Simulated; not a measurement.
# Cs2RuS2: a trial structure relaxed, part 3 of 3

Where does Cs2RuS2 go from the start given, ThCr2Si2 type (I4/mmm, No. 139)?

DFT PBE, scalar-relativistic, plane waves, PAW. The steps go on from the part before.

**4. Full relaxation**

The input, input.yaml:

```yaml
crystal:
  lattice:
    - [-3.1249630956, 3.1249630956, 5.3325786958]
    - [3.1249630956, -3.1249630956, 5.3325786958]
    - [3.1249630956, 3.1249630956, -5.3325786958]
  atoms:
    - { symbol: Cs, position: [0.6611162896, 0.6611162896, 0.0] }
    - { symbol: Cs, position: [0.3388837104, 0.3388837104, 0.0] }
    - { symbol: Ru, position: [0.0, 0.0, 0.0], spin: 3.22 }
    - { symbol: S, position: [0.25, 0.75, 0.5], spin: 0.44 }
    - { symbol: S, position: [0.75, 0.25, 0.5], spin: 0.44 }
basis:
  ecutwfc: 420
kpoints:
  mp_grid: { grid: [8, 8, 8] }
hamiltonian:
  xc: pbe
scf:
  occupations: { method: gaussian, width: 0.1 }
output:
  forces: true
  stress: true
  eigenvalues: true
  populations: true
magnetization:
  spin_polarized: true
relax:
  adjacent_minimum: "off"
  f_tol: 0.01
  max_steps: 80
  cell: { stress_tol: 0.05 }
```

Started as:

```console
$ dft run input.yaml --threads 1 --pin off --max-ram 2560MiB --backend cpu --events-out ev --progress --plain --runs-dir out
```

Standard output:

```text
Warning: RAYON_NUM_THREADS=1 ignored (pool sized by the plan → 1); use --threads N
Engine: dft, aarch64-unknown-linux-gnu
Pseudopotentials: kind: paw
Pseudopotential: Cs, paw, valence charge 9, recommended cutoff 420 eV (normal), Cs.paw
Pseudopotential: Ru, paw, valence charge 16, recommended cutoff 420 eV (normal), Ru.paw
Pseudopotential: S, paw, valence charge 6, recommended cutoff 420 eV (normal), S.paw
Functional definition: PBE
  parameter kappa = 0.804
  parameter beta = 0.06672455060314922
  exchange = pbe_x(kappa = kappa, mu = beta*pi^2/3)
  correlation = pbe_c(beta = beta)
Crystal: 5 atoms, lattice volume = 208.299 Å³
Basis set: ecut = 420 eV, 4097 PW (Γ), exchange–correlation on 96×96×96 points (8 copies of the dense FFT grid, shifted against one another)
Bands: 31, of which v1, the nominal top of the filled ones, is band 23 counted from 1 (22 counted from 0)
Symmetry: 16 space group operations
Space group: I4/mmm (ITA 139), of the structure as read, at distance tolerance 5.9e-5 Å
Magnetic group: BNS 139.531 (UNI 1191), of the structure as read, at distance tolerance 5.9e-5 Å
k-points: 59 of 512
Non-local potential: Cs, projectors of the file, l = 0: 3, l = 1: 2, l = 2: 2, l = 3: 2
Non-local potential: Ru, projectors of the file, l = 0: 3, l = 1: 2, l = 2: 2, l = 3: 1
Non-local potential: S, projectors of the file, l = 0: 2, l = 1: 2, l = 2: 2
PAW form: soft (Blöchl's): semilocal exchange-correlation on the pseudo side does not see the compensation charge
PAW one-centre angular grid: Cs, 194 points (default); XC on 64 Gauss nodes
PAW one-centre angular grid: Ru, 590 points (default); XC on 64 Gauss nodes
PAW one-centre angular grid: S, 110 points (default); XC on 64 Gauss nodes
Initial density: superposition of atomic densities (chi_scale 0.1, normalization cell, long waves kept (reshape's long-wave potential 0.00 eV rms))
Starting moments: Σ|m| = 4.1 μB on 3 of 5 sites
Initial wavefunctions: pseudopotential atomic-orbital guess
Functional: x = pbe(κ = 0.804, μ = 0.2195149727645171), c = pbe(β = 0.06672455060314922)
SCF iter   1: F=—  HF=-19021.218814 eV  |F-HF|=—  |Δ(HF+E_count)|=         —  Δρ=3.75e-2 (↑2.22e-2 ↓3.75e-2)  dr2=2.12e1  dr2_m=1.94e-1  M=4.095 μB ∫|m|=4.146 μB  β_m=0.30  ethr=3.10e-3  ⟨swp⟩=8.1  Hψ=18283  notcnv=0
Mixer restart at iter 1: flushing history
preconditioner: auto → Kerker (q_TF=auto, 2.121 Å⁻¹)  [metal: Δε(μ)=0.005 eV  Ē_g=7.872 eV  σ=0.100 eV  W_gap=0.03  n_scr=34 (ndim 8)  ℏωp=15.0 eV  f_vac=0.000  D(μ)=8.03/eV (n_scr^D=60)]
spin=Collinear: Kerker preconditioning applied to the charge; magnetization (m = ρ↑ − ρ↓) channel mixes plain (no charge-response kernel on spin).
SCF iter   2: F=—  HF=-19021.035583 eV  |F-HF|=—  |Δ(HF+E_count)|=   1.83e-1  Δρ=2.61e-2 (↑1.07e-2 ↓2.61e-2)  dr2=1.02e1  dr2_m=1.93e-1  M=4.061 μB ∫|m|=4.102 μB  β_m=0.54  ethr=3.10e-3  ⟨swp⟩=3.0  Hψ=8615  notcnv=0  defer=169
SCF iter   3: F=—  HF=-19019.664142 eV  |F-HF|=—  |Δ(HF+E_count)|=    1.37e0  Δρ=7.92e-3 (↑7.70e-3 ↓7.92e-3)  dr2=1.85e0  dr2_m=1.24e-2  M=3.956 μB ∫|m|=3.973 μB  β_m=0.74  ethr=3.10e-3  ⟨swp⟩=3.6  Hψ=8640  notcnv=0  defer=180
SCF iter   4: F=—  HF=-19019.120756 eV  |F-HF|=—  |Δ(HF+E_count)|=   5.43e-1  Δρ=1.25e-2 (↑4.13e-3 ↓1.25e-2)  dr2=8.42e-1  dr2_m=7.60e-2  M=3.530 μB ∫|m|=3.550 μB  β_m=0.87  ethr=3.10e-3  ⟨swp⟩=3.5  Hψ=7265  notcnv=0  defer=215
SCF iter   5: F=—  HF=-19019.510329 eV  |F-HF|=—  |Δ(HF+E_count)|=   3.90e-1  Δρ=4.32e-3 (↑1.78e-3 ↓4.32e-3)  dr2=7.90e-2  dr2_m=8.61e-3  M=3.343 μB ∫|m|=3.373 μB  β_m=0.93  ethr=1.83e-3  ⟨swp⟩=3.1  Hψ=6799  notcnv=0  defer=197
SCF iter   6: F=—  HF=-19019.589027 eV  |F-HF|=—  |Δ(HF+E_count)|=         —  Δρ=5.55e-3 (↑3.79e-3 ↓5.55e-3)  dr2=4.80e-2  dr2_m=3.79e-2  M=2.659 μB ∫|m|=3.659 μB  β_m=0.93  ethr=1.72e-4  ⟨swp⟩=2.0  Hψ=7441  notcnv=0  defer=207
Mixer restart at iter 6: flushing history
SCF iter   7: F=—  HF=-19019.591005 eV  |F-HF|=—  |Δ(HF+E_count)|=   1.98e-3  Δρ=4.59e-3 (↑2.86e-3 ↓4.59e-3)  dr2=2.43e-2  dr2_m=1.96e-2  M=2.338 μB ∫|m|=3.938 μB  β_m=0.97  ethr=1.04e-4  ⟨swp⟩=2.1  Hψ=5403  notcnv=0  defer=211
SCF iter   8: F=—  HF=-19019.604150 eV  |F-HF|=—  |Δ(HF+E_count)|=   1.31e-2  Δρ=2.43e-3 (↑1.53e-3 ↓2.43e-3)  dr2=7.71e-3  dr2_m=5.43e-3  M=2.233 μB ∫|m|=4.028 μB  β_m=0.98  ethr=5.27e-5  ⟨swp⟩=2.0  Hψ=7035  notcnv=0  defer=301
SCF iter   9: F=—  HF=-19019.608452 eV  |F-HF|=—  |Δ(HF+E_count)|=   4.30e-3  Δρ=1.17e-3 (↑5.70e-4 ↓1.17e-3)  dr2=6.48e-3  dr2_m=6.38e-4  M=2.142 μB ∫|m|=4.080 μB  β_m=0.99  ethr=1.68e-5  ⟨swp⟩=2.0  Hψ=6397  notcnv=0  defer=379
SCF iter  10: F=—  HF=-19019.607715 eV  |F-HF|=—  |Δ(HF+E_count)|=   7.37e-4  Δρ=7.15e-4 (↑1.96e-4 ↓7.15e-4)  dr2=3.35e-3  dr2_m=2.19e-4  M=2.181 μB ∫|m|=4.083 μB  β_m=1.00  ethr=1.41e-5  ⟨swp⟩=2.1  Hψ=5954  notcnv=0  defer=386
SCF iter  11: F=—  HF=-19019.608128 eV  |F-HF|=—  |Δ(HF+E_count)|=   4.13e-4  Δρ=3.65e-4 (↑1.30e-4 ↓3.65e-4)  dr2=6.79e-4  dr2_m=5.71e-5  M=2.170 μB ∫|m|=4.092 μB  β_m=1.00  ethr=7.28e-6  ⟨swp⟩=1.0  Hψ=4146  notcnv=0  defer=386
SCF iter  12: F=—  HF=-19019.608198 eV  |F-HF|=—  |Δ(HF+E_count)|=   7.06e-5  Δρ=6.92e-5 (↑3.48e-5 ↓6.92e-5)  dr2=1.46e-5  dr2_m=3.11e-6  M=2.166 μB ∫|m|=4.094 μB  β_m=1.00  ethr=1.48e-6  ⟨swp⟩=2.0  Hψ=4111  notcnv=0  defer=386
SCF iter  13: F=—  HF=-19019.608207 eV  |F-HF|=—  |Δ(HF+E_count)|=   8.37e-6  Δρ=2.84e-5 (↑1.41e-5 ↓2.84e-5)  dr2=3.18e-6  dr2_m=5.48e-7  M=2.165 μB ∫|m|=4.093 μB  β_m=1.00  ethr=3.18e-8  ⟨swp⟩=2.1  Hψ=6424  notcnv=0  defer=386
SCF iter  14: F=—  HF=-19019.608208 eV  |F-HF|=—  |Δ(HF+E_count)|=   1.32e-6  Δρ=4.34e-6 (↑4.34e-6 ↓4.22e-6)  dr2=1.63e-7  dr2_m=1.57e-8  M=2.165 μB ∫|m|=4.093 μB  β_m=1.00  ethr=6.91e-9  ⟨swp⟩=2.0  Hψ=4598  notcnv=0  defer=386
SCF iter  15: F=-19019.608208 eV  HF=-19019.608208 eV  |F-HF|=6.31e-9  |Δ(HF+E_count)|=   2.07e-7  Δρ=2.37e-6 (↑1.80e-6 ↓2.37e-6)  dr2=3.63e-8  dr2_m=4.92e-9  M=2.165 μB ∫|m|=4.093 μB  ethr=2.17e-10  ⟨swp⟩=11.0  Hψ=19876  notcnv=0
SCF 1 converged in 15 iterations: F = -19019.608208 eV  dr2 = 3.63e-8
relax step   1: F+E_penalty+E_count = -19019.60820839 eV  Δ(F+E_penalty+E_count) = +0.000e0 eV  max|allowed force component| = 4.707e-2 eV/Å  Δτ_max = 0.0000 Å  P = +0.069 GPa  Ω = 208.299 Å³  (15 SCF iters, dr2 threshold 1.00e-7 eV, accepted)
[... 18 lines left out ...]
relax step   2: F+E_penalty+E_count = -19019.60961702 eV  Δ(F+E_penalty+E_count) = -1.409e-3 eV  max|allowed force component| = 3.089e-2 eV/Å  Δτ_max = 0.0111 Å  P = +0.078 GPa  Ω = 208.981 Å³  energy of the carried Pulay correction = -3.546e-5 eV  (9 SCF iters, dr2 threshold 2.34e-7 eV, accepted)
[... 16 lines left out ...]
relax step   3: F+E_penalty+E_count = -19019.61024966 eV  Δ(F+E_penalty+E_count) = -6.326e-4 eV  max|allowed force component| = 1.687e-2 eV/Å  Δτ_max = 0.0055 Å  P = +0.051 GPa  Ω = 209.572 Å³  energy of the carried Pulay correction = -6.608e-5 eV  (10 SCF iters, dr2 threshold 5.96e-8 eV, accepted)
[... 17 lines left out ...]
relax step   4: F+E_penalty+E_count = -19019.61055046 eV  Δ(F+E_penalty+E_count) = -3.008e-4 eV  max|allowed force component| = 4.827e-4 eV/Å  Δτ_max = 0.0068 Å  P = +0.008 GPa  Ω = 210.504 Å³  energy of the carried Pulay correction = -1.142e-4 eV  (10 SCF iters, dr2 threshold 1.78e-8 eV, accepted)
[... 16 lines left out ...]
relax step   5: F+E_penalty+E_count = -19019.61066078 eV  Δ(F+E_penalty+E_count) = -1.103e-4 eV  max|allowed force component| = 4.963e-4 eV/Å  Δτ_max = 0.0000 Å  P = +0.008 GPa  Ω = 210.504 Å³  stress off target by 9.49e-3 GPa  SCF on the basis re-selected at this cell (its energy is not comparable with the rows above)  (9 SCF iters)
basis re-selected at this cell: Δ(F+E_penalty+E_count) = -1.103e-4 eV, ΔP = -0.000 GPa vs the last step (what re-selecting the basis moved, of the pressure what is left beyond the Pulay correction that the steps carried, after the strain that the cell walked since its last selection, with what the two solves' SCF thresholds leave and, on support functions, any second-order correction that the steps lacked; it is no measure of the basis error at this ecutwfc). This SCF's stress stands 9.49e-3 GPa from its target on what of the cell is left free (relax.cell.stress_tol is 5.00e-2 GPa) and its largest allowed force component is 4.96e-4 eV/Å (relax.f_tol is 1.00e-2 eV/Å): within both
SCF converged after 9 iterations
Magnetization: 2.1490 μB (24.0745 up, 21.9255 down)
Absolute magnetization: 4.1336 μB (∫|ρ↑−ρ↓|, with the PAW one-centre terms)
Spin contamination: 0.9101 ħ² per cell (⟨S²⟩ above its minimum at these occupations)
Per-site moments (μB) at R_I (Å): [(-0.0185263544670307, 1.347493882693025), (-0.018526354467030794, 1.3474938826930247), (2.929284941415784, 1.5099239676176799), (-0.4171911463526527, 1.3474938826930247), (-0.4171911463526528, 1.3474938826930247)]
Free energy (F): -19019.610661 eV
Harris-Foulkes:  -19019.610661 eV  (|F-HF|=1.82e-11)
Internal energy: -19019.572714 eV  (E = F + TS)
E sigma→0 (E₀):  -19019.591688 eV
Entropy (-TS):   -0.037946 eV (-7.589 meV/atom)
Fermi energy:    3.237755 eV
--- Per-component energies (eV) ---
  E_band       = -472.324405
  E_kinetic    = 1010.581789
  E_local      = -3535.167926  (includes V_loc(G=0)·N_el)
  E_nonlocal   = 470.827982
  E_hartree    = 1258.956285
  E_xc         = -726.684872
  E_vxc        = -657.390369  (∫ρ·V_xc dr)
  E_paw        = -14799.026747  (= ΣΔE_a)
  E_vpaw       = -279.088485  (= ΣTr[D̂ρ^β])
  E_aug_tail   = -0.000182  (compensation charges beyond the density's cutoff)
  E_ewald      = -2699.059042
  E_smearing   = -0.037946  (= −TS)
  E_closure    = -0.000000  (closes the sum)
  Σ components = -19019.610661   (vs F -19019.610661, Δ=0.00e0)
--- Forces (eV/Å), atoms counted from 1 ---
  atom   1  Cs     0.00000000     0.00000000     0.00049629
  atom   2  Cs     0.00000000    -0.00000000    -0.00049629
  atom   3  Ru    -0.00000000     0.00000000     0.00000000
  atom   4  S      0.00000000    -0.00000000     0.00000000
  atom   5  S      0.00000000    -0.00000000     0.00000000
  max |Σ_I F_I| component: 2.52e-18 eV/Å
--- Stress (GPa, compression-positive) ---
        0.009485      -0.000000      -0.000000
       -0.000000       0.009485      -0.000000
       -0.000000       0.000000       0.005274
  P = ⅓ Tr σ = 0.0081 GPa (0.081 kbar)
--- Band table (eV; the first three rows and the last of 118) ---
  k-point 0 ↑: bands = ["-69.5184", "-39.6531", "-39.6531", "-39.6049", "-17.2680", "-17.0325", "-7.0048", "-6.8345", "-4.7746", "-4.1537", "-4.1537", "-4.0905", "-4.0905", "-3.5895", "1.2006", "1.2730", "1.2730", "1.9521", "1.9909", "2.7258", "2.8725", "2.9426", "3.2827", "3.2827", "3.3302", "3.3302", "6.9580", "6.9580", "7.7829", "8.0985", "9.5176"]
[... 3 lines left out ...]
--- Relaxed structure (4 steps of the walk, 4 accepted, 1 SCFs on fresh bases) ---
  F+E_penalty+E_count = -19019.61066078 eV   max|allowed force component| = 4.963e-4 eV/Å   (the final SCF, on the basis selected at the relaxed cell)
  cell:  # Å, volume = 210.5044 Å³
    - [-3.1221070165337057, 3.1221070165337057, 5.398904874318104]
    - [3.1221070165337057, -3.1221070165337057, 5.398904874318104]
    - [3.1221070165337057, 3.1221070165337057, -5.398904874318104]
  atoms:
    - { symbol: Cs, position: [0.6610033122558446, 0.6610033122558446, 1.3251877881656054e-35] }
    - { symbol: Cs, position: [0.33899668774415526, 0.33899668774415526, 1.1018258808181653e-35] }
    - { symbol: Ru, position: [-9.197595039255655e-36, 6.908184320402219e-36, 1.5768737639126917e-35] }
    - { symbol: S, position: [0.25, 0.75, 0.5] }
    - { symbol: S, position: [0.75, 0.25, 0.5] }
--- Löwdin populations: 5 sites ---
  site symbol       q [e]    m [muB]
     0     Cs      8.2297     0.0076
     1     Cs      8.2297     0.0076
     2     Ru     15.6438     3.1140
     3      S      6.8023    -0.4952
     4      S      6.8023    -0.4952
  spilling = 0.006353 (of n_electrons = 46.000000)
```

It took 5.1 min on 1 thread of Arm Neoverse V2, shared host; peak memory 0.91 GiB.

Step by step:

| step | E - E(step 1) (eV/cell) | largest force component (eV/Å) | pressure (GPa) | volume (Å³) |
| --- | --- | --- | --- | --- |
| 1 | 0.0000 | 0.0471 | 0.07 | 208.30 |
| 2 | -0.0014 | 0.0309 | 0.08 | 208.98 |
| 3 | -0.0020 | 0.0169 | 0.05 | 209.57 |
| 4 | -0.0023 | 0.0005 | 0.01 | 210.50 |
| 5 | -0.0025 | 0.0005 | 0.01 | 210.50 |

Step 1 is the start. Step 5 repeats the geometry before it on a plane-wave basis chosen anew for that cell, so its energy need not be comparable with the rows above.

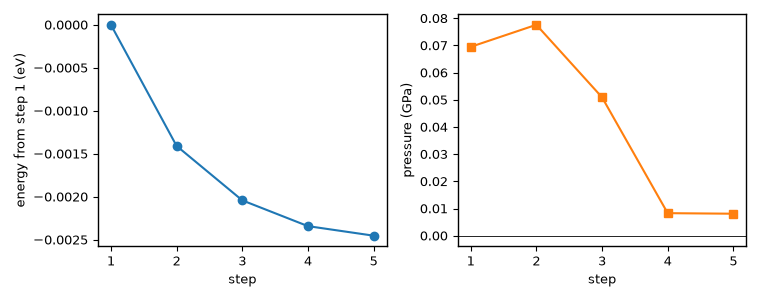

Energy and pressure along the relaxation.

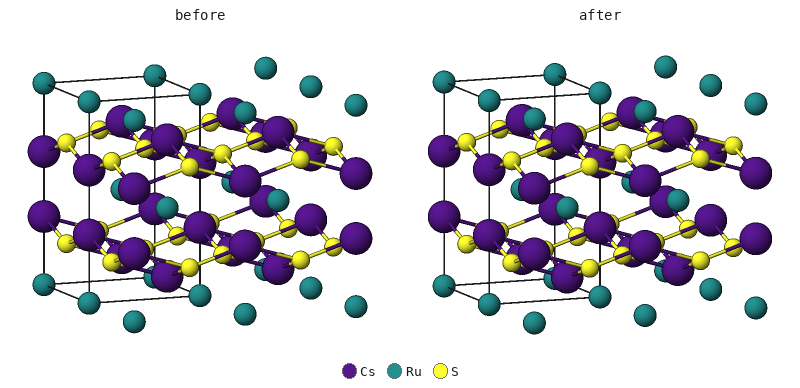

The structure before (left) and after (right) the relaxation, drawn at the same scale.

Lengths and angles in the start's conventional setting:

|  | before | after | change |
| --- | --- | --- | --- |
| a (Å) | 6.250 | 6.244 | -0.1 % |
| b (Å) | 6.250 | 6.244 | -0.1 % |
| c (Å) | 10.665 | 10.798 | +1.2 % |
| volume (Å³/atom) | 41.66 | 42.10 | +1.1 % |
| shortest distance (Å) | 3.266 | 3.267 | 0.0 % |
| space group (0.01 Å) | I4/mmm | I4/mmm | same |

Forces and stress were held to the start's 16 operations: a distortion of lower symmetry was not tested.

By site:

```
atom  moment in the atom's sphere (μB)  Löwdin electrons
 Cs1                             -0.02              8.23
 Cs2                             -0.02              8.23
 Ru3                              2.93             15.64
  S4                             -0.42              6.80
  S5                             -0.42              6.80
```

The Löwdin counts miss 0.29 of the 46 electrons, which the atomic orbitals do not span, so they are no charges.

**5. The same system, input altered**

The input, input.yaml:

```yaml
crystal:
  lattice:
    - [-3.1221070165, 3.1221070165, 5.3989048743]
    - [3.1221070165, -3.1221070165, 5.3989048743]
    - [3.1221070165, 3.1221070165, -5.3989048743]
  atoms:
    - { symbol: Cs, position: [0.6610033123, 0.6610033123, 0.0] }
    - { symbol: Cs, position: [0.3389966877, 0.3389966877, 0.0] }
    - { symbol: Ru, position: [0.0, 0.0, 0.0], spin: 3.22 }
    - { symbol: S, position: [0.25, 0.75, 0.5], spin: 0.44 }
    - { symbol: S, position: [0.75, 0.25, 0.5], spin: 0.44 }
basis:
  ecutwfc: 420
  ecutrho_ratio: 2
kpoints:
  mp_grid: { grid: [8, 8, 8] }
hamiltonian:
  xc: pbe
scf:
  occupations: { method: gaussian, width: 0.1 }
  max_iter: 80
output:
  forces: true
  eigenvalues: true
  stress: true
magnetization:
  spin_polarized: true
```

Started as:

```console
$ dft run input.yaml --threads 1 --pin off --max-ram 2560MiB --backend cpu --events-out ev --progress --plain --runs-dir out
```

Standard output (excerpt; [...] marks lines left out):

```text
Warning: basis.ecutrho_ratio = 2 (ecutrho = 840 eV) is below the records' recommended 1680 eV
settings of this run that can trade accuracy for cost: basis.ecutrho_ratio < 4. Do not mix this run's numbers with those of runs without the same settings; the input reference describes each key
Warning: RAYON_NUM_THREADS=1 ignored (pool sized by the plan → 1); use --threads N
[...]
Pseudopotentials: kind: paw
Pseudopotential: Cs, paw, valence charge 9, recommended cutoff 420 eV (normal), Cs.paw
[...]
  atom   4  S     -0.00000000     0.00000000     0.00000000
  atom   5  S      0.00000000     0.00000000     0.00000000
[...]
--- Stress (GPa, compression-positive) ---
        0.021350       0.000000      -0.000000
        0.000000       0.021350       0.000000
        0.000000      -0.000000       0.016390
  P = ⅓ Tr σ = 0.0197 GPa (0.197 kbar)
--- Band table (eV; the first three rows and the last of 118) ---
[...]
settings of this run that can trade accuracy for cost: basis.ecutrho_ratio < 4. Do not mix this run's numbers with those of runs without the same settings; the input reference describes each key
```

It took 2.5 min on 1 thread of Arm Neoverse V2, shared host; peak memory 0.87 GiB.

**6. Checking the result**

The program finished normally, with warnings (cutoff below recommended, seeded moment not kept). Its log warns: «basis.ecutrho_ratio = 2 (ecutrho = 840 eV) is below the records' recommended 1680 eV»

In the input, basis.ecutrho_ratio is 2. The risk: density grid too coarse. No harm here: the energy lies within 1 meV an atom of the sound run's.

To undo it: delete basis.ecutrho_ratio (the default then holds).

```
    run     ending  energy change  pressure (GPa)  gap (eV)  abs. moment (μB)  force (eV/Å)  cycles     time
 step 4  converged              0             0.0      0.00              4.13          0.00       -  5.1 min
altered  converged  -0.3 meV/atom             0.0      0.00              4.15          0.00      16  2.5 min
```

Changing the numerical grids leaves the energy as it was (-0.3 meV/atom).

**7. Results**

The summary covers parts 1 to 3. Changes of volume or cell count from the first structure of part 1.

Formation energies count from the elements, computed with the same settings in runs not shown here.

```
                          quantity                                                                       value
               cell (conventional)  a = 6.244 Å, b = 6.244 Å, c = 10.798 Å, α = 90.00°, β = 90.00°, γ = 90.00°
                       space group                                                            I4/mmm (No. 139)
                            volume                                                               42.10 Å³/atom
                   gap on the mesh                                                                none (metal)
formation energy from the elements                                                              +0.949 eV/atom
                    largest moment                                                                     2.93 μB
```

The space group stayed I4/mmm, and from the first guess the volume went from 28.61 to 42.10 Å³/atom. The formation energy of +0.95 eV/atom is positive, so the elements lie lower than this structure; another structure of the compound can lie lower.
